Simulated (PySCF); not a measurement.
NMR shielding calculation of C$_{2}$H$_{6}$F$_{3}$O$_{2}$ (charge −1)

- system: C$_{2}$H$_{6}$F$_{3}$O$_{2}$, charge −1, SMILES CC(=O)[O-].F.F.F
- method: GIAO PBE0/pcSseg-1 NMR shielding, non-relativistic, gas phase (PySCF 2.14.0)

The geometry comes from this level: GFN2-xTB, proton held. Figures and captions count atoms from 1; the log counts them from 0 in places.

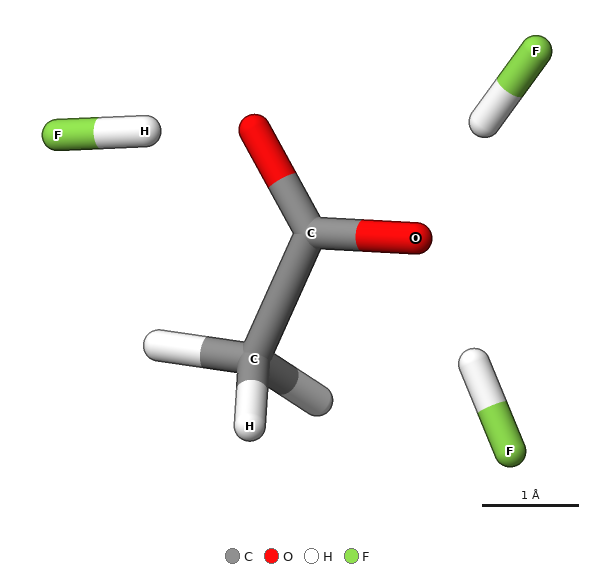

*The structure (stick view, seen at a tilt).*

### The input
```
{"job": {"kind": "nmr", "xc": "PBE0", "basis": "pcSseg-1", "pop": false, "iso": false}, "charge": -1, "multiplicity": 1, "parts": [{"atoms": "0-6", "charge": -1, "multiplicity": 1}, {"atoms": "7-8", "charge": 0, "multiplicity": 1}, {"atoms": "9-10", "charge": 0, "multiplicity": 1}, {"atoms": "11-12", "charge": 0, "multiplicity": 1}]}
C     -0.567030     0.680030    -1.407700
C     -0.039020     1.076310    -0.036350
O      0.956980     1.850240    -0.016800
O     -0.584330     0.651080     0.997180
H     -0.959120     1.569570    -1.899420
H     -1.351020    -0.066280    -1.322680
H      0.252030     0.296690    -2.013630
F      1.886870     2.560900    -2.176550
H      1.527560     2.290140    -1.289610
F     -2.432210    -0.795410     0.797460
H     -1.613010    -0.152320     0.903130
F      2.060690     2.706640     2.036970
H      1.586430     2.338220     1.257160
```

The first line tells a small driver script what to run in PySCF; the rest is the geometry in Å.

Hardware: 1 CPU thread, shared host.

Launch command:
```bash
OMP_NUM_THREADS=1 python <driver script> task.json out
```

### Log
```
coarse grid: 11328 points
cycle   1  E = -529.0515376575  dE =  4.055e-01  |g| = 1.239e+00  |ddm| = 2.739e+00
cycle   2  E = -528.8479289940  dE =  2.036e-01  |g| = 1.711e+00  |ddm| = 1.696e+00
cycle   3  E = -529.2941442129  dE = -4.462e-01  |g| = 1.820e-01  |ddm| = 1.037e+00
cycle   4  E = -529.2997838274  dE = -5.640e-03  |g| = 6.685e-02  |ddm| = 1.359e-01
cycle   5  E = -529.3003891453  dE = -6.053e-04  |g| = 2.910e-02  |ddm| = 4.935e-02
cycle   6  E = -529.3005439810  dE = -1.548e-04  |g| = 6.086e-03  |ddm| = 1.896e-02
cycle   7  E = -529.3005494240  dE = -5.443e-06  |g| = 1.905e-03  |ddm| = 4.210e-03
final grid: 111880 points
cycle   8  E = -529.3777305423  dE = -4.553e-05  |g| = 1.161e-02  |ddm| = 2.050e-02
cycle   9  E = -529.3776957113  dE =  3.483e-05  |g| = 1.831e-02  |ddm| = 1.595e-02
cycle  10  E = -529.3777537105  dE = -5.800e-05  |g| = 9.087e-04  |ddm| = 9.815e-03
cycle  11  E = -529.3777538451  dE = -1.346e-07  |g| = 3.532e-04  |ddm| = 6.830e-04
cycle  12  E = -529.3777538613  dE = -1.614e-08  |g| = 1.802e-04  |ddm| = 2.736e-04
cycle  13  E = -529.3777538671  dE = -5.840e-09  |g| = 2.923e-05  |ddm| = 1.209e-04
cycle  14  E = -529.3777538672  dE = -1.477e-10  |g| = 7.121e-06  |ddm| = 2.132e-05
```

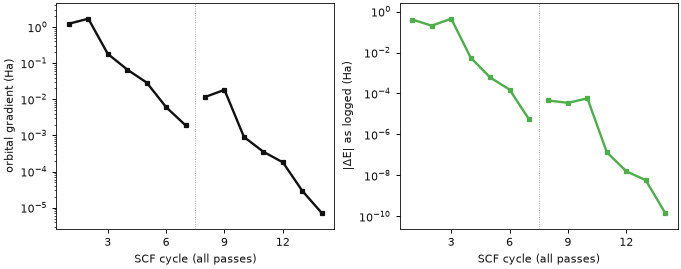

*Convergence of the self-consistent field: orbital gradient and size of the energy change against the SCF cycle. The dotted line marks the change from a coarse to the final integration grid.*

The first 7 cycles use a coarse grid, the final grid takes over at cycle 8, and the field converges after 14 cycles in all.

```
converged SCF energy = -529.3777538672

GIAO shielding tensors (ppm)
atom      isotropic    diamagn.    paramagn.     s11        s22        s33       span
  0 C      164.934     252.041     -87.108    145.672    159.806    189.323     43.651
  1 C        3.983     247.087    -243.104    -62.374    -12.099     86.421    148.795
  2 O       41.348     400.471    -359.123   -138.902     48.850    214.095    352.996
  3 O      -12.145     402.807    -414.952   -234.833    -33.185    231.582    466.415
  4 H       29.934      28.532       1.403     26.523     29.291     33.989      7.466
  5 H       29.580      30.735      -1.155     24.044     29.475     35.222     11.177
  6 H       29.872      30.858      -0.986     25.864     29.880     33.873      8.010
  7 F      394.983     473.470     -78.487    342.560    355.799    486.591    144.031
  8 H       18.400      23.539      -5.139      2.826      7.444     44.930     42.104
  9 F      407.751     475.247     -67.496    347.288    356.594    519.371    172.083
 10 H       14.644      21.913      -7.270     -1.783      2.906     42.808     44.591
 11 F      399.861     471.864     -72.003    340.407    370.065    489.113    148.706
 12 H       19.725      23.596      -3.872      4.326      7.608     47.239     42.913
```

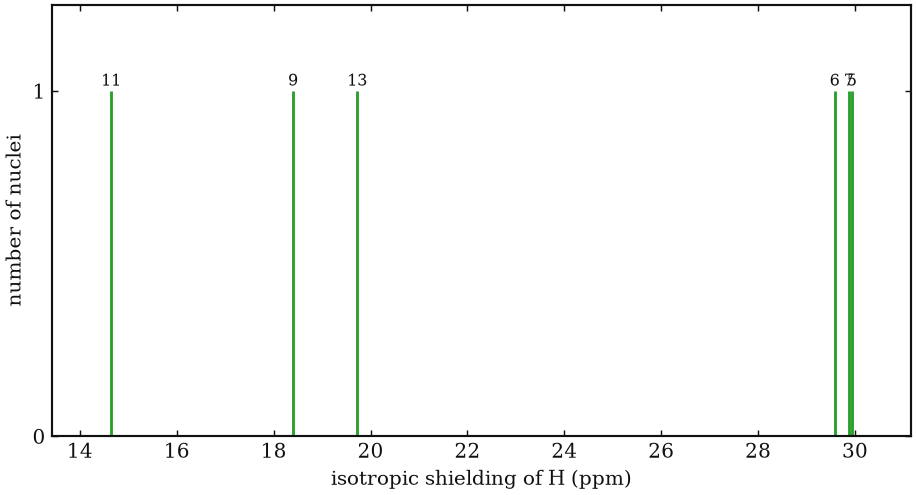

*Isotropic shieldings of the hydrogen nuclei in this fixed geometry, labelled by atom number; shielding grows to the right, so chemical shift grows to the left.*

The least shielded is H11 (14.6 ppm), the most shielded H5 (29.9 ppm).

### Key numbers

- outcome: converged
- total energy: −529.377754 hartree
- HOMO: −4.37 eV
- LUMO: 4.27 eV
- isotropic shielding, C: 4.0 to 164.9 ppm
- isotropic shielding, O: −12.1 to 41.3 ppm
- isotropic shielding, H: 14.6 to 29.9 ppm
- isotropic shielding, F: 395.0 to 407.8 ppm
- wall time: 9.9 s
- peak memory: 0.81 GiB

Hardware: one thread of Intel Xeon 6975P-C. The machine was shared with other jobs.
